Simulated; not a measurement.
# Calculations on CH₇FGe

### Relaxation

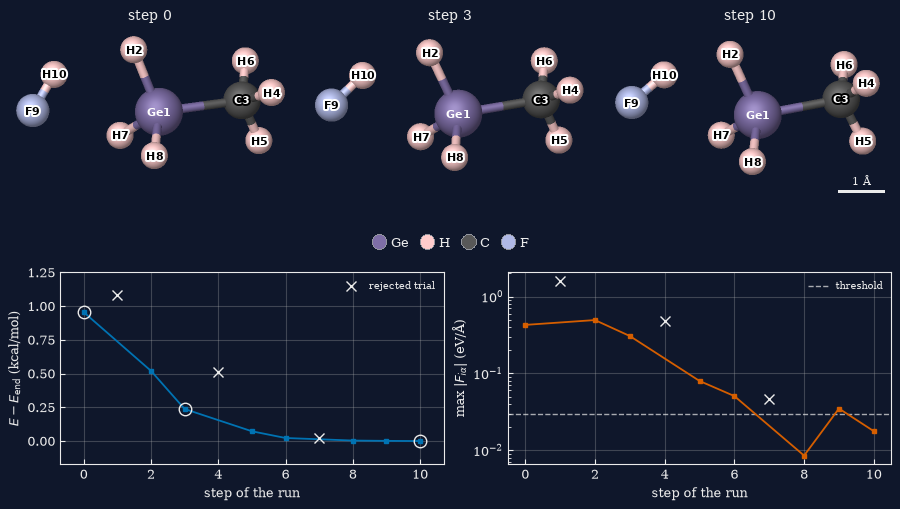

Frames of a relaxation of CH$_{7}$FGe, marked on the history of the run. Style: ball-and-stick. Shown at a tilt.

The run was meant to prepare an end point of a later path (reaction) calculation, from a guessed geometry; whether the relaxed structure still is that end point isn't judged here.

Theory: RKS LDA/def2-SVP.

Input
```yaml
crystal:
  periodic: [false, false, false]
  atoms:
    - { symbol: Ge, position_ang: [0.14775, -0.041417, -0.05484] }
    - { symbol: H, position_ang: [0.175054, -0.220938, 1.48793] }
    - { symbol: C, position_ang: [1.985425, 0.010268, -0.68656] }
    - { symbol: H, position_ang: [2.44055, -1.000922, -0.637072] }
    - { symbol: H, position_ang: [2.034375, 0.369538, -1.736577] }
    - { symbol: H, position_ang: [2.584871, 0.697643, -0.0549] }
    - { symbol: H, position_ang: [-0.583183, 1.275047, -0.382238] }
    - { symbol: H, position_ang: [-0.627467, -1.221426, -0.663783] }
    - { symbol: F, position_ang: [-2.423654, 0.062147, 1.244458] }
    - { symbol: H, position_ang: [-1.640321, 0.07006, 1.751981] }
basis:
  gaussian: { orbitals: def2-SVP }
hamiltonian:
  xc: lda
relax:
  f_tol: 0.03
  max_steps: 50
```

Command:
```bash
dft run input.yaml --threads 2 --pin off --max-ram 3072MiB --backend cpu --events-out ev --progress --plain --runs-dir out
```

What happens along the run?

Answer. The atom that moves furthest after the best rigid fit is H10 (0.26 Å). Largest moves by element: H 0.26 Å, F 0.21 Å, Ge 0.11 Å, C 0.04 Å. Near-neighbour distances that change, for instance: F9–H10 0.933 → 0.947 Å, Ge1–H2 1.553 → 1.565 Å, Ge1–C3 1.944 → 1.936 Å. After 7 accepted moves (10 points after the start) the energy has fallen by 0.96 kcal/mol. The largest force component goes from 0.43 to 0.018 eV/Å. The line search rejected the trial steps at points 1, 4, 7 of the run, counted from 0. The run took 12 s on 2 threads of Arm Neoverse V1 (shared host), peak memory 0.12 GiB. From step 0 to 3: H10 moves most (0.19 Å), energy −0.72 kcal/mol. From step 3 to 10: H atoms move most (0.18 Å), energy −0.24 kcal/mol.

| step | E − E(0), kcal/mol | largest force component, eV/Å | note |
| --- | --- | --- | --- |
| 0 | 0.00 | 0.4280 |  |
| 1 | 0.12 | 1.5982 | rejected |
| 2 | -0.44 | 0.4949 |  |
| 3 | -0.72 | 0.3068 |  |
| 4 | -0.44 | 0.4851 | rejected |
| 5 | -0.88 | 0.0798 |  |
| 6 | -0.93 | 0.0507 |  |
| 7 | -0.93 | 0.0469 | rejected |
| 8 | -0.95 | 0.0085 |  |
| 9 | -0.95 | 0.0349 |  |
| 10 | -0.96 | 0.0177 |  |

### Relaxation

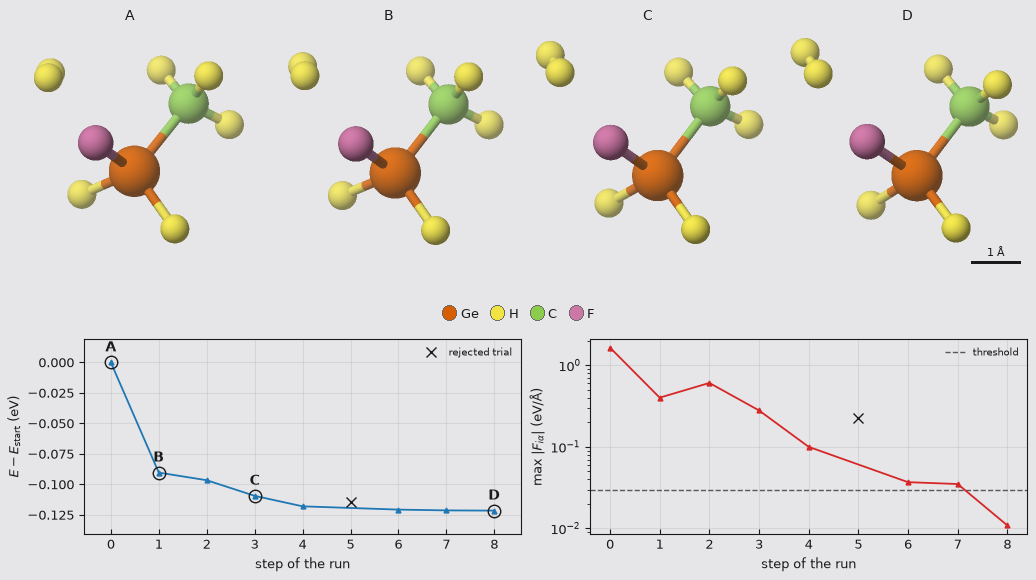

Frames of a relaxation of CH₇FGe, marked on the history of the run. The picture is a ball-and-stick view, seen at a tilt.

The run was meant to prepare an end point of a later path (reaction) calculation, from a guessed geometry; whether the relaxed structure still is that end point isn't judged here.

Level of theory: RKS LDA/def2-SVP.

The input:
```yaml
crystal:
  periodic: [false, false, false]
  atoms:
    - { symbol: Ge, position_ang: [-0.356962, -0.03553, -0.573809] }
    - { symbol: H, position_ang: [0.202298, 0.946914, 1.939175] }
    - { symbol: C, position_ang: [1.546342, -0.224448, -0.389551] }
    - { symbol: H, position_ang: [1.776205, -1.262155, -0.071283] }
    - { symbol: H, position_ang: [2.041386, -0.040139, -1.36547] }
    - { symbol: H, position_ang: [1.95114, 0.476875, 0.366363] }
    - { symbol: H, position_ang: [-0.870825, 1.412187, -0.409695] }
    - { symbol: H, position_ang: [-0.862576, -0.655866, -1.898897] }
    - { symbol: F, position_ang: [-1.108231, -0.979245, 0.642943] }
    - { symbol: H, position_ang: [-0.225376, 0.361407, 2.028625] }
basis:
  gaussian: { orbitals: def2-SVP }
hamiltonian:
  xc: lda
relax:
  f_tol: 0.03
  max_steps: 50
```

Command:
```bash
dft run input.yaml --threads 2 --pin off --max-ram 3072MiB --backend cpu --events-out ev --progress --plain --runs-dir out
```

Question: Describe the path.

Answer: After 7 accepted moves (8 points after the start) the energy has fallen by 0.121 eV. Largest force component: 1.7 eV/Å at the start, 0.011 eV/Å at the end. The line search rejected the trial step at point 5 of the run, counted from 0. H2 moves most after the best rigid fit: 0.63 Å. By element the largest moves are H 0.63 Å, F 0.21 Å, Ge 0.15 Å, C 0.10 Å. Some distances before and after: H2–H10 0.731 → 0.786 Å, Ge1–F9 1.713 → 1.750 Å. Among other motions, groups turn about Ge1–C3 by about 20°. From step 0 to 1: H2 moves most (0.20 Å), energy −0.090 eV. From step 1 to 3: H2 moves most (0.36 Å), energy −0.019 eV. From step 3 to 8: H4 moves most (0.15 Å), energy −0.012 eV.

### Path

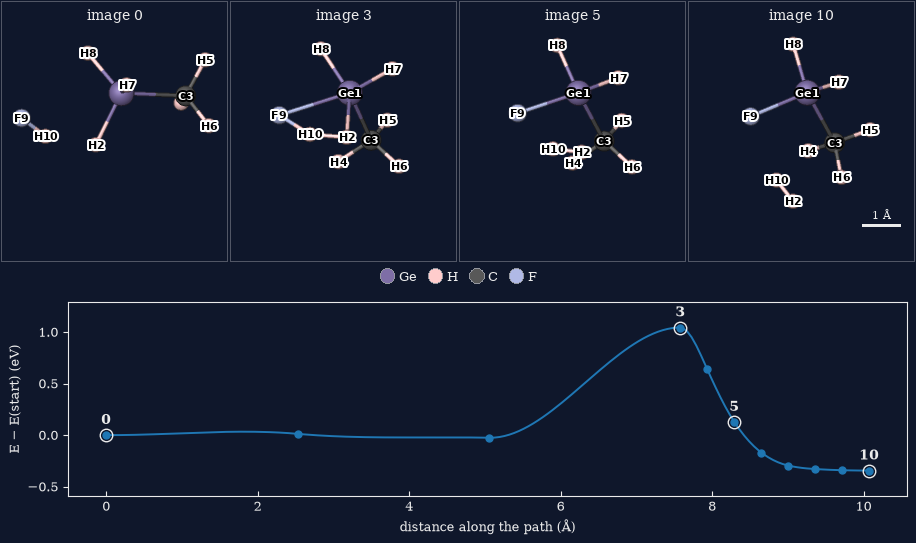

A nudged-elastic-band calculation for CH$_{7}$FGe. Images are numbered from 0 (start) to 10 (end). A ball-and-stick model, seen at a tilt.

The calculation used an electronic-structure code, RKS LDA/def2-SVP. Settings: 9 movable images; climbing image; force threshold 0.05 eV/Å; iteration limit 60; starting path through a guess of the saddle point.

Q: What happens along the path, and what is the barrier?

A: The path has more than one stage, and so few images may leave a stage unresolved. Breaking: F9–H10 (0.95 → 1.18 at the top → 2.09 Å), Ge1–H2 (1.57 → 1.84 at the top → 3.49 Å). Forming: Ge1–F9 (2.95 → 2.05 at the top → 1.75 Å), H2–H10 (1.56 → 1.02 at the top → 0.79 Å). The highest point, image 3, lies 1.04 eV above the start and 1.39 eV above the end; the end is at −0.34 eV relative to the start. The band converged in 42 iterations. The largest component of the band force went from 3.1 to 0.05 eV/Å. The climbing image converged on the top of the path. Its vibrational analysis gives one imaginary mode (878i cm⁻¹), as a transition state must have.

Cost: 5.8 min on 2 threads of Arm Neoverse V1, with other jobs on the host, peak memory 0.13 GiB.
